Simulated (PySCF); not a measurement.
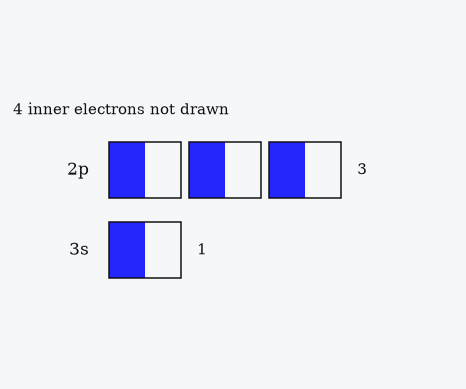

The outer shells of the nominal configuration: a box for each of the 2l + 1 orbitals, shaded by the share of the shell that is filled, with the electron count at the right.

Atomic calculation, with input and output: F⁺

System: F⁺, configuration 1s2 2s2 2p3 3s1, multiplicity 3.
Method: unrestricted HSE06, aug-cc-pwCVTZ, non-relativistic, point nucleus (PySCF).

## Input
```python
from pyscf import gto, scf, dft, mp, cc
import basis_set_exchange as bse
mol = gto.M(atom="F 0 0 0", charge=1, spin=2, symmetry="D2h",
            basis=gto.basis.parse(bse.get_basis("aug-cc-pwCVTZ", elements=["F"], fmt="nwchem")))
mf = dft.UKS(mol, xc="HSE06")
mf.irrep_nelec = {'Ag': (2, 3), 'B1u': (1, 0), 'B2u': (1, 0), 'B3u': (1, 0)}
mf.kernel()
```

The script is an equivalent of what the driver set up; the driver started from orbitals of its own, so the log can be shorter than this script's would be, and it computed the properties (radii, ⟨L²⟩, response) afterwards. It held the occupations shell by shell, which the script's counts by irreducible representation don't always enforce.

Hardware: 1 CPU thread, shared host.

## Log (extracts)
```
damping factor = 0
level_shift factor = 0
DIIS = <class 'pyscf.scf.diis.CDIIS'>
diis_start_cycle = 1
diis_space = 10
diis_damp = 0
SCF conv_tol = 1e-09
SCF conv_tol_grad = None
number electrons alpha = 5  beta = 3
XC functionals = HSE06
    J. Heyd, G. E. Scuseria, and M. Ernzerhof.,  J. Chem. Phys. 118, 8207 (2003)
    J. Heyd, G. E. Scuseria, and M. Ernzerhof.,  J. Chem. Phys. 124, 219906 (2006)
    A. V. Krukau, O. A. Vydrov, A. F. Izmaylov, and G. E. Scuseria.,  J. Chem. Phys. 125, 224106 (2006)
cycle= 1 E= -98.2027334584663  delta_E= -0.00277  |g|= 0.00707  |ddm|= 0.117
cycle= 2 E= -98.2027431021461  delta_E= -9.64e-06  |g|= 0.00102  |ddm|= 0.0221
cycle= 3 E= -98.2027433794599  delta_E= -2.77e-07  |g|= 0.000291  |ddm|= 0.00342
cycle= 4 E= -98.2027433974862  delta_E= -1.8e-08  |g|= 1.88e-05  |ddm|= 0.000859
cycle= 5 E= -98.202743397639  delta_E= -1.53e-10  |g|= 4.4e-07  |ddm|= 0.000132
converged SCF energy = -98.202743397639  <S^2> = 3.0008574  2S+1 = 3.6060268
```

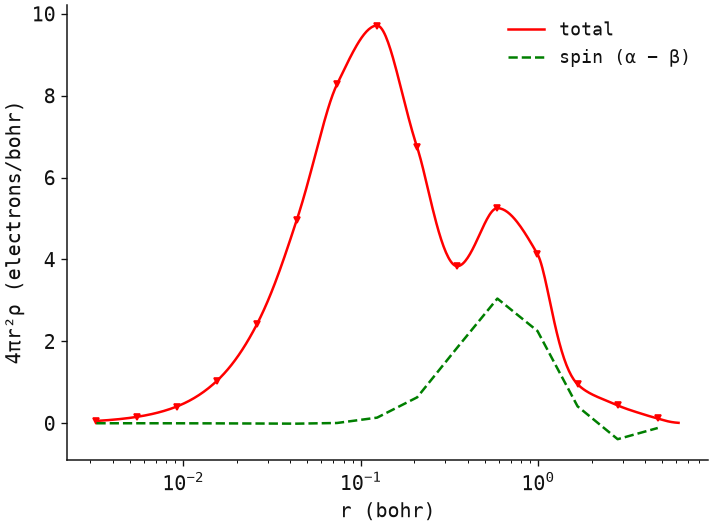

Spherically averaged radial density 4πr²ρ of the mean field and its spin part; markers are the stored points, which are sparse, and the line is a monotone interpolation between them. The largest stored value is 9.71 electrons/bohr at r = 0.12 bohr. Root-mean-square radii of the shells: 1s 0.205, 2p 0.994, 2s 1.01, 3s 3.34 bohr.

## Summary

- outcome: converged
- total energy: −98.202743 hartree
- kinetic energy: 98.060176 hartree
- ⟨S²⟩: 3.001
- SCF iterations: 5
- CPU time: 0.7 s (integrals apart)

## Notes

The driver held the occupations shell by shell, and empty p levels lie below the filled 3s. This is not the ground configuration of the species. ⟨S²⟩ is 3.00 where a pure state of this multiplicity has 2.00, so the determinant is spin-contaminated.
